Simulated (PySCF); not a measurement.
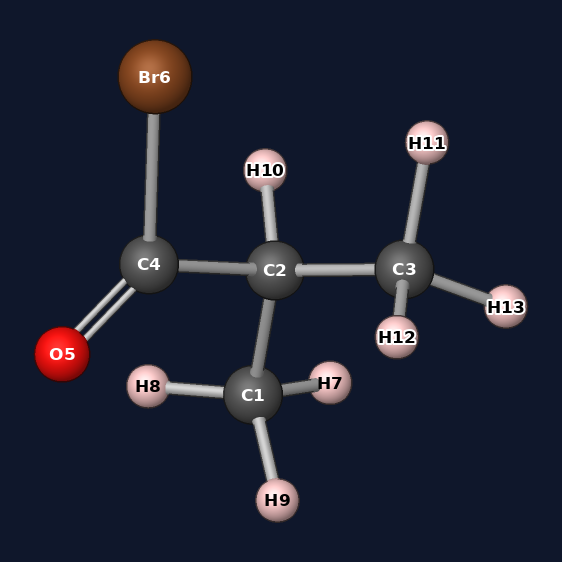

The questions are on ESP-fitted charges. Geometry: a distorted geometry made from a computed GFN2-xTB structure, not a minimum. Properties computed with PBE0/pcSseg-1, gas phase (PySCF 2.14.0).

List the ESP-fitted charges.

```
atom  value (e)
  C1      −0.62
  C2       0.71
  C3      −0.72
  C4       0.14
  O5      −0.28
 Br6      −0.13
  H7       0.15
  H8       0.17
  H9       0.15
 H10      −0.07
 H11       0.13
 H12       0.20
 H13       0.17
```

Cost: the PBE0/pcSseg-1 NMR shielding run behind this (13 atoms in its input) took 15 s on one thread (processor not recorded).
